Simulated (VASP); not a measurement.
Geometry relaxation, with input and output: SnGeTe₃ (part 1 of 5)

The run: geometry relaxation of SnGeTe₃ (5 atoms in the cell). Method and program: Kohn-Sham DFT of a periodic cell, PBE, VASP PAW PBE potentials, recommended, no spin polarisation (VASP 6.6.1).

The structure was built on a prototype by a generator; it need not be a known phase. The run did not end well.

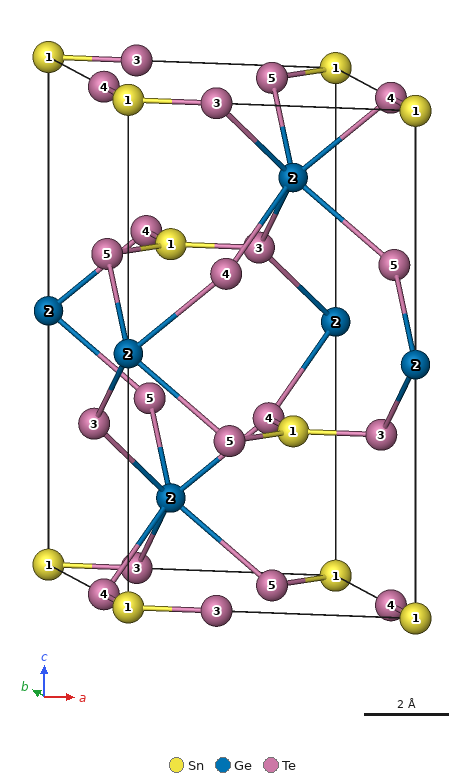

Figure 1. The structure as given in the input (ball-and-stick view of the cell 3 times as large as that of the calculation, set on its symmetry axes, seen slightly off an axis; atoms are numbered from 1 in the order of the input). Near neighbours in the crystal (not all of them lie inside the picture): Sn has 3 Te at 2.17 Å; Ge has 6 Te at 3.19 Å; Te has 2 Ge at 3.19 Å and 1 Sn at 2.17 Å.

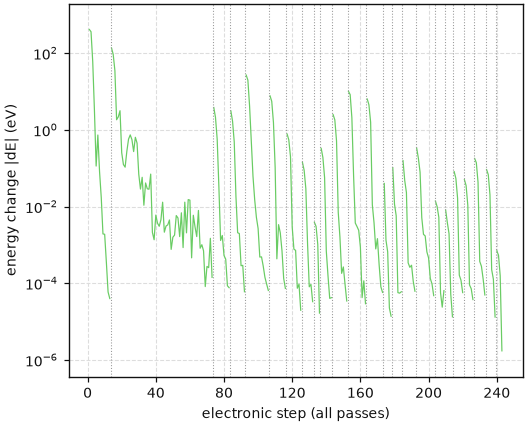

Figure 2. Convergence of the self-consistent field: energy change |dE| against the electronic step. Each stretch between dotted lines is the SCF of one geometry step of a relaxation. The 24 ionic steps take 4 to 60 electronic steps each. The density is held fixed in the first few steps, and dE rises again when its update begins.

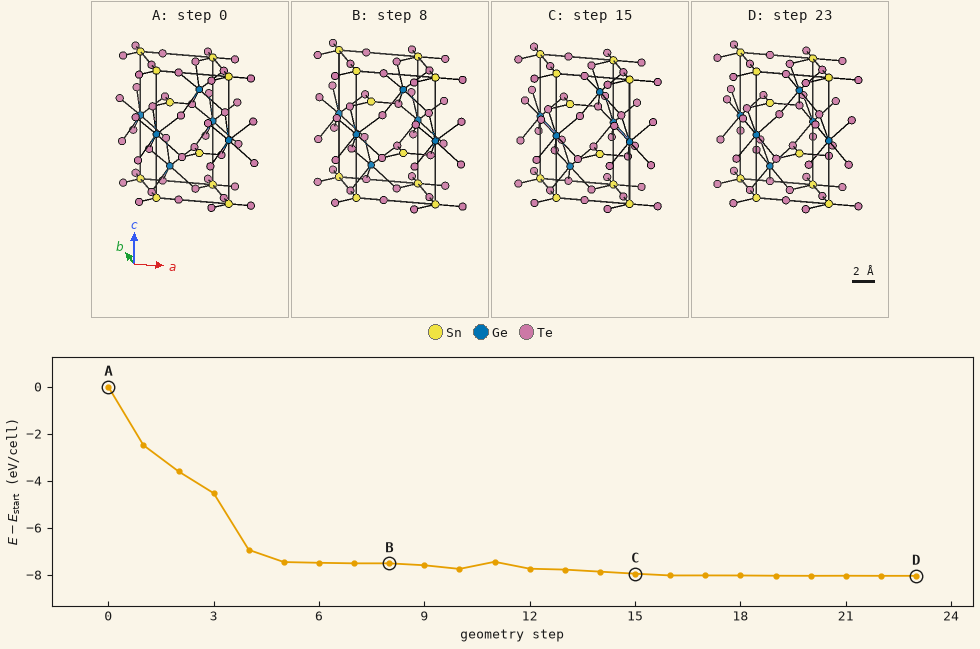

Figure 3. Frames of the relaxation (ball-and-stick view of the cell 3 times as large as that of the calculation, set on its symmetry axes, with bonded neighbours outside it, seen slightly off an axis) above the curves, on which the letters mark them (steps are counted from 0).

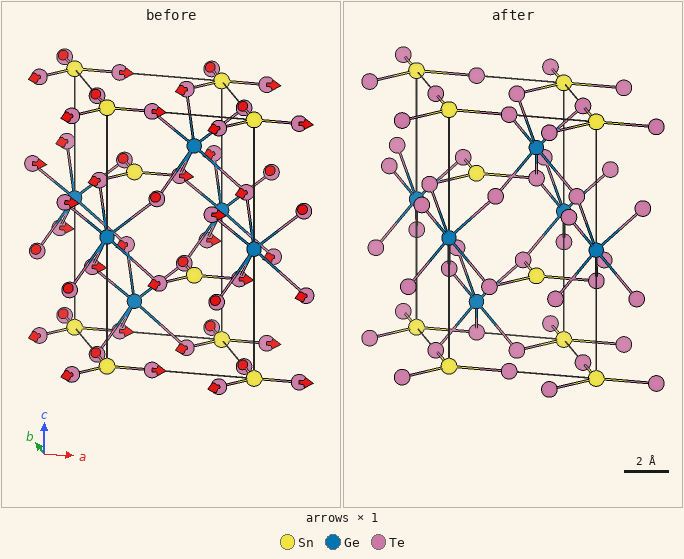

Figure 4. Before (left) and after (right) the relaxation, at one scale (ball-and-stick view of the cell 3 times as large as that of the calculation, set on its symmetry axes, with bonded neighbours outside it, seen slightly off an axis). The red arrows give the displacements (without the part carried along by the change of the cell), at true length. The relaxation stopped without meeting its thresholds, so the last structure isn't shown to be converged. The largest moves relative to the cell, 0.72 Å, are those of Te3, Te4 and Te5. Ge and Sn stay in place. The volume changes by −0.5 %, with a = b 7.072 → 7.081 Å (+0.1 %), c 12.250 → 12.157 Å (−0.8 %). Distances before and after: Sn1–Te3 2.171 → 2.891 Å, Ge2–Te3 3.194 → 2.951 Å. Among the angles that change: Te3–Ge2–Te3 129.4° → 154.6°, Ge2–Te5–Ge2 129.4° → 154.6°, Te3–Ge2–Te4 140.3° → 121.3°. The space group stays R32 (No. 155). After 23 geometry steps the energy has fallen by 8.042 eV per cell of the calculation. The largest force component goes from 14 to 0.0074 eV/Å. (Atoms are counted from 1 in the order of the input.)

The input and output of the run follow.

INCAR:
```
SYSTEM = SnGeTe3
PREC = Normal ; ENCUT = 520
EDIFF = 1E-4 ; ISMEAR = 0
SIGMA = 0.15 ; LREAL = .FALSE.
LASPH = .TRUE. ; NELM = 60
ALGO = Fast ; ISIF = 3
LWAVE = .FALSE. ; LCHARG = .FALSE.
GGA = PE ; IBRION = 2
NSW = 24 ; EDIFFG = -0.08
```

KPOINTS:
```
regular mesh
0
G
  3 3 3
  0 0 0
```

POSCAR:
```
SnGeTe3
1.0
    3.5358472800      2.0414223800      4.0832252900
   -3.5358472800      2.0414223800      4.0832252900
    0.0000000000     -4.0828447600      4.0832252900
Sn Ge Te
1 1 3
Direct
    0.0000000000      0.0000000000      0.0000000000
    0.5000000000      0.5000000000      0.5000000000
    0.3069817700      0.6930182300      0.0000000000
    0.0000000000      0.3069817700      0.6930182300
    0.6930182300      0.0000000000      0.3069817700
```

Command:
```bash
cat potpaw_PBE.64/Sn_d/POTCAR potpaw_PBE.64/Ge_d/POTCAR potpaw_PBE.64/Te/POTCAR > POTCAR
mpirun -np 1 vasp_std > vasp.out
```

OSZICAR:
```
N       E                     dE             d eps       ncg     rms          rms(c)
DAV:   1     0.415298602532E+03    0.41530E+03   -0.21180E+04   374   0.230E+03
DAV:   2     0.535077409384E+02   -0.36179E+03   -0.35552E+03   343   0.601E+02
DAV:   3    -0.654744150637E+01   -0.60055E+02   -0.58323E+02   394   0.181E+02
DAV:   4    -0.975285346692E+01   -0.32054E+01   -0.31932E+01   365   0.466E+01
DAV:   5    -0.986680528095E+01   -0.11395E+00   -0.11392E+00   474   0.885E+00    0.171E+01
RMM:   6    -0.913250392952E+01    0.73430E+00   -0.87474E-01   376   0.475E+00    0.102E+01
RMM:   7    -0.905088426581E+01    0.81620E-01   -0.74709E-01   400   0.371E+00    0.218E+00
RMM:   8    -0.903375563431E+01    0.17129E-01   -0.16724E-01   398   0.287E+00    0.438E-01
RMM:   9    -0.903181790601E+01    0.19377E-02   -0.53247E-02   432   0.163E+00    0.396E-01
RMM:  10    -0.902992184795E+01    0.18961E-02   -0.95371E-03   413   0.608E-01    0.176E-01
RMM:  11    -0.902957084381E+01    0.35100E-03   -0.54938E-03   389   0.494E-01    0.647E-02
RMM:  12    -0.902963017928E+01   -0.59335E-04   -0.11866E-03   388   0.226E-01    0.535E-02
RMM:  13    -0.902967020673E+01   -0.40027E-04   -0.50345E-04   256   0.142E-01
   1 F= -.90296702E+01 E0= -.90296701E+01  d E =-.902967E+01
       N       E                     dE             d eps       ncg     rms          rms(c)
DAV:   1    -0.146495236474E+03   -0.13747E+03   -0.69121E+03   402   0.185E+03    0.140E+02
RMM:   2    -0.530864081520E+02    0.93409E+02   -0.47146E+02   500   0.170E+02    0.382E+01
RMM:   3    -0.179755403916E+02    0.35111E+02   -0.15603E+02   426   0.122E+02    0.474E+01
RMM:   4    -0.161386426471E+02    0.18369E+01   -0.42333E+01   494   0.544E+01    0.441E+01
RMM:   5    -0.139509074014E+02    0.21877E+01   -0.10301E+01   403   0.258E+01    0.273E+01
RMM:   6    -0.107887128210E+02    0.31622E+01   -0.17932E+01   386   0.359E+01    0.194E+01
RMM:   7    -0.110420115874E+02   -0.25330E+00   -0.34625E+00   474   0.131E+01    0.937E+00
RMM:   8    -0.111668256464E+02   -0.12481E+00   -0.12982E+00   514   0.563E+00    0.897E+00
RMM:   9    -0.112734702948E+02   -0.10664E+00   -0.92468E-01   486   0.328E+00    0.574E+00
RMM:  10    -0.115476509304E+02   -0.27418E+00   -0.15663E+00   442   0.351E+00    0.347E+00
RMM:  11    -0.121201259504E+02   -0.57248E+00   -0.18777E+00   448   0.482E+00    0.447E+00
RMM:  12    -0.128600793620E+02   -0.73995E+00   -0.17190E+00   443   0.415E+00    0.816E+00
RMM:  13    -0.123053889835E+02    0.55469E+00   -0.48206E-01   417   0.385E+00    0.649E+00
RMM:  14    -0.125773778965E+02   -0.27199E+00   -0.86397E-01   428   0.137E+00    0.629E+00
RMM:  15    -0.119367968957E+02    0.64058E+00   -0.35792E-01   482   0.354E+00    0.451E+00
RMM:  16    -0.114856980720E+02    0.45110E+00   -0.10830E+00   450   0.324E+00    0.267E+00
RMM:  17    -0.114158992802E+02    0.69799E-01   -0.14320E+00   486   0.368E+00    0.202E+00
RMM:  18    -0.114445202485E+02   -0.28621E-01   -0.29615E-01   459   0.137E+00    0.214E+00
RMM:  19    -0.115025081028E+02   -0.57988E-01   -0.55716E-01   431   0.151E+00    0.217E+00
RMM:  20    -0.115133510796E+02   -0.10843E-01   -0.14725E-01   469   0.743E-01    0.209E+00
RMM:  21    -0.115546565580E+02   -0.41305E-01   -0.17514E-01   431   0.811E-01    0.234E+00
RMM:  22    -0.115255952328E+02    0.29061E-01   -0.58616E-02   432   0.588E-01    0.207E+00
RMM:  23    -0.115539387543E+02   -0.28344E-01   -0.10728E-01   454   0.859E-01    0.122E+00
RMM:  24    -0.114836782765E+02    0.70260E-01   -0.11789E-01   513   0.131E+00    0.799E-01
RMM:  25    -0.114815603833E+02    0.21179E-02   -0.71052E-02   444   0.674E-01    0.590E-01
RMM:  26    -0.114829262810E+02   -0.13659E-02   -0.64572E-02   441   0.477E-01    0.534E-01
RMM:  27    -0.114889321728E+02   -0.60059E-02   -0.56767E-02   380   0.338E-01    0.570E-01
RMM:  28    -0.114926163375E+02   -0.36842E-02   -0.36249E-02   338   0.250E-01    0.589E-01
RMM:  29    -0.114956826333E+02   -0.30663E-02   -0.33980E-02   367   0.277E-01    0.584E-01
RMM:  30    -0.115002065470E+02   -0.45239E-02   -0.28789E-02   348   0.227E-01    0.616E-01
RMM:  31    -0.115132159834E+02   -0.13009E-01   -0.45980E-02   376   0.291E-01    0.731E-01
RMM:  32    -0.115153673178E+02   -0.21513E-02   -0.25763E-02   342   0.177E-01    0.746E-01
RMM:  33    -0.115184740063E+02   -0.31067E-02   -0.24839E-02   301   0.131E-01    0.771E-01
RMM:  34    -0.115218079002E+02   -0.33339E-02   -0.20342E-02   312   0.125E-01    0.788E-01
RMM:  35    -0.115262835623E+02   -0.44757E-02   -0.19888E-02   300   0.118E-01    0.816E-01
RMM:  36    -0.115270492628E+02   -0.76570E-03   -0.16299E-02   261   0.888E-02    0.816E-01
RMM:  37    -0.115286396866E+02   -0.15904E-02   -0.15402E-02   199   0.707E-02    0.828E-01
RMM:  38    -0.115304453991E+02   -0.18057E-02   -0.13597E-02   260   0.748E-02    0.836E-01
RMM:  39    -0.115362759315E+02   -0.58305E-02   -0.14230E-02   317   0.910E-02    0.882E-01
RMM:  40    -0.115413096194E+02   -0.50337E-02   -0.12969E-02   310   0.872E-02    0.922E-01
RMM:  41    -0.115396582098E+02    0.16514E-02   -0.10166E-02   275   0.750E-02    0.907E-01
RMM:  42    -0.115327790938E+02    0.68791E-02   -0.96757E-03   346   0.122E-01    0.848E-01
RMM:  43    -0.115319254249E+02    0.85367E-03   -0.83538E-03   269   0.668E-02    0.827E-01
RMM:  44    -0.115449743077E+02   -0.13049E-01   -0.10417E-02   416   0.227E-01    0.927E-01
RMM:  45    -0.115429084180E+02    0.20659E-02   -0.68370E-03   320   0.965E-02    0.893E-01
RMM:  46    -0.115276880894E+02    0.15220E-01   -0.10962E-02   438   0.356E-01    0.695E-01
RMM:  47    -0.115129815215E+02    0.14707E-01   -0.38959E-02   478   0.423E-01    0.419E-01
RMM:  48    -0.115134421038E+02   -0.46058E-03   -0.47484E-02   438   0.350E-01    0.294E-01
RMM:  49    -0.115193792739E+02   -0.59372E-02   -0.29154E-02   387   0.280E-01    0.367E-01
RMM:  50    -0.115223329594E+02   -0.29537E-02   -0.13089E-02   352   0.251E-01    0.416E-01
RMM:  51    -0.115239862059E+02   -0.16532E-02   -0.15426E-02   312   0.146E-01    0.450E-01
RMM:  52    -0.115160535693E+02    0.79326E-02   -0.62327E-03   465   0.464E-01    0.329E-01
RMM:  53    -0.115152330833E+02    0.82049E-03   -0.33859E-03   335   0.989E-02    0.305E-01
RMM:  54    -0.115162461126E+02   -0.10130E-02   -0.22205E-03   263   0.682E-02    0.315E-01
RMM:  55    -0.115169484624E+02   -0.70235E-03   -0.19591E-03   221   0.476E-02    0.323E-01
RMM:  56    -0.115168663944E+02    0.82068E-04   -0.15410E-03   196   0.468E-02    0.322E-01
RMM:  57    -0.115171411648E+02   -0.27477E-03   -0.14196E-03   215   0.548E-02    0.332E-01
RMM:  58    -0.115173969780E+02   -0.25581E-03   -0.11850E-03   157   0.490E-02    0.338E-01
RMM:  59    -0.115159109199E+02    0.14861E-02   -0.12652E-03   263   0.719E-02    0.314E-01
RMM:  60    -0.115160535301E+02   -0.14261E-03   -0.91251E-04   182   0.490E-02
   2 F= -.11516054E+02 E0= -.11493306E+02  d E =-.248638E+01
       N       E                     dE             d eps       ncg     rms          rms(c)
DAV:   1    -0.153463840713E+02   -0.38305E+01   -0.67779E+01   336   0.697E+01    0.932E+00
RMM:   2    -0.132280610260E+02    0.21183E+01   -0.43713E+00   387   0.206E+01    0.450E+00
RMM:   3    -0.126605902888E+02    0.56747E+00   -0.16621E+00   371   0.110E+01    0.128E+00
RMM:   4    -0.126286232180E+02    0.31967E-01   -0.26988E-01   491   0.339E+00    0.772E-01
RMM:   5    -0.126273152214E+02    0.13080E-02   -0.61305E-02   476   0.267E+00    0.290E-01
RMM:   6    -0.126290791435E+02   -0.17639E-02   -0.29569E-02   477   0.104E+00    0.200E-01
RMM:   7    -0.126296086431E+02   -0.52950E-03   -0.62778E-03   539   0.573E-01    0.751E-02
RMM:   8    -0.126300343796E+02   -0.42574E-03   -0.43860E-03   402   0.235E-01    0.262E-02
RMM:   9    -0.126301205306E+02   -0.86151E-04   -0.10122E-03   310   0.120E-01    0.155E-02
RMM:  10    -0.126301972256E+02   -0.76695E-04   -0.85421E-04   271   0.887E-02
   3 F= -.12630197E+02 E0= -.12612710E+02  d E =-.360053E+01
       N       E                     dE             d eps       ncg     rms          rms(c)
DAV:   1    -0.157633519533E+02   -0.31332E+01   -0.54852E+01   327   0.647E+01    0.838E+00
RMM:   2    -0.140588327275E+02    0.17045E+01   -0.34223E+00   386   0.188E+01    0.407E+00
RMM:   3    -0.135741674920E+02    0.48467E+00   -0.14045E+00   365   0.103E+01    0.103E+00
RMM:   4    -0.135557893779E+02    0.18378E-01   -0.20010E-01   489   0.309E+00    0.681E-01
RMM:   5    -0.135537100141E+02    0.20794E-02   -0.36696E-02   472   0.186E+00    0.320E-01
RMM:   6    -0.135556949345E+02   -0.19849E-02   -0.21403E-02   521   0.833E-01    0.164E-01
RMM:   7    -0.135559824059E+02   -0.28747E-03   -0.31606E-03   466   0.470E-01    0.313E-02
RMM:   8    -0.135562754401E+02   -0.29303E-03   -0.30284E-03   412   0.257E-01    0.322E-02
RMM:   9    -0.135563356274E+02   -0.60187E-04   -0.67949E-04   299   0.128E-01
   4 F= -.13556336E+02 E0= -.13537126E+02  d E =-.452667E+01
       N       E                     dE             d eps       ncg     rms          rms(c)
DAV:   1    -0.404951171268E+02   -0.26939E+02   -0.55433E+02   339   0.178E+02    0.394E+01
RMM:   2    -0.206988328569E+02    0.19796E+02   -0.61829E+01   380   0.775E+01    0.136E+01
RMM:   3    -0.165160682370E+02    0.41828E+01   -0.95261E+00   395   0.187E+01    0.781E+00
RMM:   4    -0.160050890372E+02    0.51098E+00   -0.24193E+00   463   0.112E+01    0.562E+00
RMM:   5    -0.159434166738E+02    0.61672E-01   -0.62946E-01   497   0.708E+00    0.126E+00
RMM:   6    -0.159584520203E+02   -0.15035E-01   -0.25706E-01   488   0.345E+00    0.758E-01
RMM:   7    -0.159636724909E+02   -0.52205E-02   -0.64778E-02   538   0.194E+00    0.692E-01
RMM:   8    -0.159663579407E+02   -0.26854E-02   -0.25667E-02   472   0.106E+00    0.490E-01
RMM:   9    -0.159668409238E+02   -0.48298E-03   -0.11538E-02   485   0.604E-01    0.172E-01
RMM:  10    -0.159673287956E+02   -0.48787E-03   -0.54629E-03   453   0.344E-01    0.104E-01
RMM:  11    -0.159676096777E+02   -0.28088E-03   -0.30374E-03   357   0.223E-01    0.638E-02
RMM:  12    -0.159677531044E+02   -0.14343E-03   -0.14875E-03   306   0.138E-01    0.257E-02
RMM:  13    -0.159678486201E+02   -0.95516E-04   -0.10144E-03   288   0.112E-01    0.109E-02
RMM:  14    -0.159679136299E+02   -0.65010E-04   -0.68784E-04   276   0.901E-02
   5 F= -.15967914E+02 E0= -.15942940E+02  d E =-.693824E+01
       N       E                     dE             d eps       ncg     rms          rms(c)
DAV:   1    -0.236798109723E+02   -0.77120E+01   -0.16840E+02   396   0.119E+02    0.204E+01
RMM:   2    -0.181412766239E+02    0.55385E+01   -0.13684E+01   400   0.378E+01    0.816E+00
RMM:   3    -0.165851641855E+02    0.15561E+01   -0.34203E+00   385   0.145E+01    0.280E+00
RMM:   4    -0.164801746700E+02    0.10499E+00   -0.82258E-01   452   0.652E+00    0.225E+00
RMM:   5    -0.164797404960E+02    0.43417E-03   -0.17879E-01   466   0.443E+00    0.703E-01
RMM:   6    -0.164831219931E+02   -0.33815E-02   -0.78520E-02   481   0.218E+00    0.502E-01
RMM:   7    -0.164852064635E+02   -0.20845E-02   -0.24730E-02   529   0.123E+00    0.308E-01
RMM:   8    -0.164859176825E+02   -0.71122E-03   -0.74940E-03   511   0.591E-01    0.103E-01
RMM:   9    -0.164860519682E+02   -0.13429E-03   -0.15041E-03   417   0.269E-01    0.143E-01
RMM:  10    -0.164861253722E+02   -0.73404E-04   -0.92445E-04   321   0.175E-01
   6 F= -.16486125E+02 E0= -.16483966E+02  d E =-.745646E+01
       N       E                     dE             d eps       ncg     rms          rms(c)
DAV:   1    -0.172679723260E+02   -0.78192E+00   -0.20006E+01   393   0.556E+01    0.572E+00
RMM:   2    -0.167179867936E+02    0.54999E+00   -0.12648E+00   406   0.132E+01    0.271E+00
RMM:   3    -0.165200970836E+02    0.19789E+00   -0.60456E-01   387   0.816E+00    0.509E-01
RMM:   4    -0.165171616241E+02    0.29355E-02   -0.96908E-02   455   0.249E+00    0.413E-01
RMM:   5    -0.165163837774E+02    0.77785E-03   -0.21527E-02   471   0.133E+00    0.278E-01
RMM:   6    -0.165171046329E+02   -0.72086E-03   -0.91773E-03   538   0.715E-01    0.185E-01
RMM:   7    -0.165171789328E+02   -0.74300E-04   -0.21212E-03   441   0.390E-01    0.265E-02
RMM:   8    -0.165172734613E+02   -0.94529E-04   -0.11094E-03   330   0.186E-01    0.528E-02
RMM:   9    -0.165172932619E+02   -0.19801E-04   -0.28170E-04   261   0.122E-01
   7 F= -.16517293E+02 E0= -.16508476E+02  d E =-.748762E+01
       N       E                     dE             d eps       ncg     rms          rms(c)
DAV:   1    -0.166596456889E+02   -0.14237E+00   -0.29821E+00   393   0.192E+01    0.241E+00
RMM:   2    -0.165711430552E+02    0.88503E-01   -0.19458E-01   404   0.497E+00    0.107E+00
RMM:   3    -0.165418302849E+02    0.29313E-01   -0.77229E-02   376   0.274E+00    0.255E-01
RMM:   4    -0.165407349008E+02    0.10954E-02   -0.13445E-02   453   0.873E-01    0.198E-01
RMM:   5    -0.165406538870E+02    0.81014E-04   -0.29079E-03   454   0.520E-01    0.117E-01
RMM:   6    -0.165407472623E+02   -0.93375E-04   -0.13584E-03   386   0.286E-01    0.861E-02
RMM:   7    -0.165407804293E+02   -0.33167E-04   -0.46817E-04   273   0.191E-01
   8 F= -.16540780E+02 E0= -.16535209E+02  d E =-.751111E+01
       N       E                     dE             d eps       ncg     rms          rms(c)
DAV:   1    -0.165446463722E+02   -0.38991E-02   -0.10612E-01   413   0.374E+00    0.427E-01
RMM:   2    -0.165416036918E+02    0.30427E-02   -0.68523E-03   408   0.938E-01    0.196E-01
RMM:   3    -0.165405783432E+02    0.10253E-02   -0.28122E-03   385   0.533E-01    0.476E-02
RMM:   4    -0.165405616744E+02    0.16669E-04   -0.58009E-04   330   0.179E-01
   9 F= -.16540562E+02 E0= -.16535570E+02  d E =-.751089E+01
       N       E                     dE             d eps       ncg     rms          rms(c)
DAV:   1    -0.168705373065E+02   -0.32996E+00   -0.59504E+00   390   0.276E+01    0.281E+00
RMM:   2    -0.166800487013E+02    0.19049E+00   -0.33519E-01   398   0.645E+00    0.139E+00
RMM:   3    -0.166233706956E+02    0.56678E-01   -0.19285E-01   341   0.433E+00    0.280E-01
RMM:   4    -0.166226782806E+02    0.69242E-03   -0.21698E-02   420   0.115E+00    0.266E-01
RMM:   5    -0.166225221730E+02    0.15611E-03   -0.47468E-03   467   0.664E-01    0.165E-01
RMM:   6    -0.166224816840E+02    0.40489E-04   -0.17503E-03   443   0.374E-01    0.308E-02
RMM:   7    -0.166225238560E+02   -0.42172E-04   -0.47759E-04   306   0.173E-01
  10 F= -.16622524E+02 E0= -.16618039E+02  d E =-.819622E-01
       N       E                     dE             d eps       ncg     rms          rms(c)
```

The PBE cell relaxation behind this (5 atoms in its input) lasted 3.3 min of wall time on one MPI rank of AMD EPYC 9R45 (Zen 5). The host was shared, so the time is rough.
